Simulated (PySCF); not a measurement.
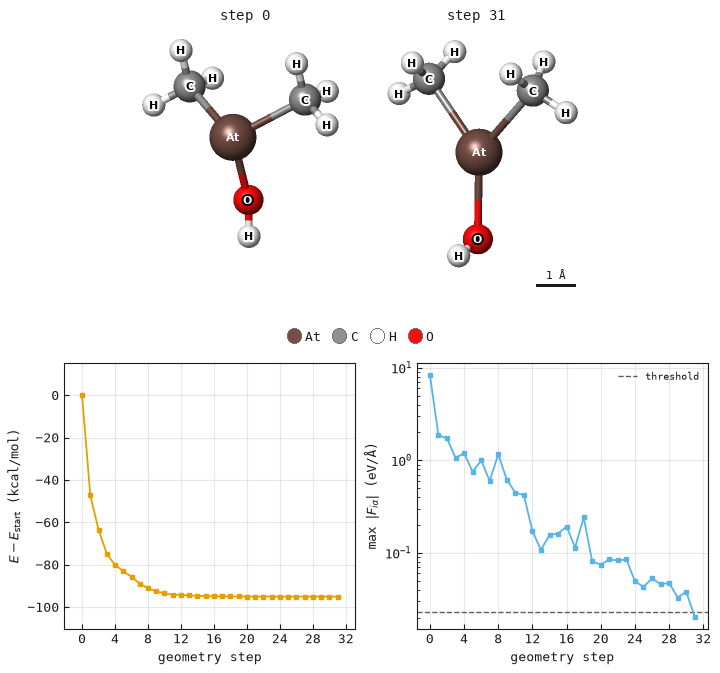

First and last geometry of a relaxation of C2H7AtO, with the history of the run. Style: ball-and-stick. Shown at a tilt.

Level of theory: RKS r2SCAN, At def2-SVP with ECP60, C def2-SVP, H def2-SVP, O def2-SVP; non-relativistic Hamiltonian with scalar-relativistic core potentials; density fitting in PySCF.

Input
```
mol = gto.M(atom='''
At    -0.00050    -0.00086     0.13365
C      2.05264    -0.00074    -0.61395
H      2.04238    -0.00071    -1.70385
H      2.56973     0.88928    -0.25545
H      2.56983    -0.89071    -0.25545
C     -1.02718     1.77715    -0.61394
H     -1.02203     1.76828    -1.70384
H     -2.05651     1.77994    -0.25544
H     -0.51505     2.67003    -0.25544
O     -0.90170    -1.56201    -0.52275
H     -1.38437    -2.39813    -0.50175''',
    basis={'At': 'def2-SVP', 'C': 'def2-SVP', 'H': 'def2-SVP', 'O': 'def2-SVP'},
    ecp={'At': 'def2-SVP'},
    charge=0, spin=0)
mf = dft.RKS(mol, xc='R2SCAN')
mf.grids.atom_grid = (50, 194)  # f atoms: at least (60, 302), unpruned
mf = mf.density_fit()  # At def2-universal-JKFIT, C def2-universal-JKFIT, H def2-universal-JKFIT, O def2-universal-JKFIT
mf.conv_tol = 1e-08; mf.max_cycle = 55
mf.kernel(dm0)
# quasi-Newton relaxation in Cartesian coordinates to a largest gradient under 0.00045 Eh/bohr, steps kept in the point group
```

Launched with:
```bash
OMP_NUM_THREADS=2 python run.py
```

Did the run converge, and what did it change?

Answer. It converged. After 31 geometry steps the energy has fallen by 95.1 kcal/mol. Largest force component: 8.3 eV/Å at the start, 0.02 eV/Å at the end. H11 moves most after the best rigid fit: 1.09 Å. By element the largest moves are H 1.09 Å, O 1.03 Å, At 0.88 Å, C 0.29 Å. Some distances before and after: At1–O10 1.918 → 2.288 Å, At1–C2 2.185 → 2.385 Å, C2–H3 1.090 → 1.097 Å, O10–H11 0.966 → 0.970 Å. Bond angles that change, for instance: At1–O10–H11 158.7° → 109.1°, C2–At1–O10 108.9° → 137.9°, C2–At1–C6 108.9° → 84.2°.

| step | E − E(0), kcal/mol | largest force component, eV/Å |
| --- | --- | --- |
| 0 | 0.00 | 8.3263 |
| 1 | -47.23 | 1.8635 |
| 2 | -63.46 | 1.7219 |
| 3 | -74.84 | 1.0617 |
| 4 | -80.13 | 1.1908 |
| 5 | -83.02 | 0.7507 |
| 6 | -85.76 | 0.9959 |
| 7 | -88.91 | 0.5991 |
| 8 | -91.10 | 1.1628 |
| 9 | -92.61 | 0.6162 |
| 10 | -93.54 | 0.4469 |
| 11 | -94.12 | 0.4205 |
| 12 | -94.30 | 0.1717 |
| 13 | -94.52 | 0.1075 |
| 14 | -94.70 | 0.1561 |
| 16 | -94.91 | 0.1922 |
| 17 | -94.96 | 0.1140 |
| 18 | -94.98 | 0.2415 |
| 19 | -95.00 | 0.0806 |
| 20 | -95.02 | 0.0745 |
| 21 | -95.03 | 0.0848 |
| 22 | -95.05 | 0.0828 |
| 23 | -95.05 | 0.0848 |
| 24 | -95.06 | 0.0495 |
| 25 | -95.06 | 0.0428 |
| 27 | -95.06 | 0.0459 |
| 28 | -95.06 | 0.0473 |
| 29 | -95.05 | 0.0329 |
| 30 | -95.06 | 0.0380 |
| 31 | -95.06 | 0.0204 |

Time and hardware: the PySCF run behind this (11 atoms in its input) took 2.9 min of wall time on 2 threads of Arm Neoverse V2. The host was shared with other jobs, which can slow a run.
